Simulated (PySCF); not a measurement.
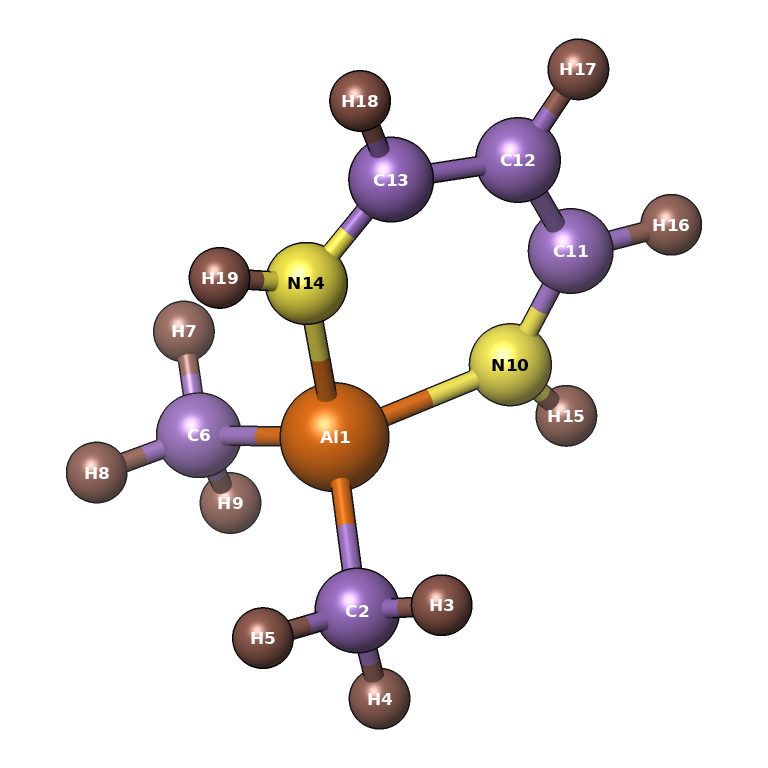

Computed geometry: PBE0-D3(BJ)/def2-SVP optimisation. No frequency run is at hand to confirm it as a minimum. Method: B3LYP/pcJ-1 indirect spin-spin coupling, non-relativistic, gas phase (PySCF 2.14.0). Isotopes: 27Al, 13C, 1H, 15N.

Give the spin–spin coupling constants of these pairs, with the number of bonds between them: N10/H15, C6/N14, N10/C12, H8/N10, N10/H17, C11/N14.

| pair | bonds apart | J (Hz) |
| --- | --- | --- |
| N10, H15 | 1 | −73.7 |
| C6, N14 | 2 | −3.3 |
| N10, C12 | 2 | −2.1 |
| H8, N10 | 3 | −2.5 |
| N10, H17 | 3 | −4.9 |
| C11, N14 | 3 | −1.9 |

Cost: a run of the B3LYP/pcJ-1 indirect spin-spin coupling calculation behind this took 2.1 min on one thread of AMD EPYC 7R43. Shared host.
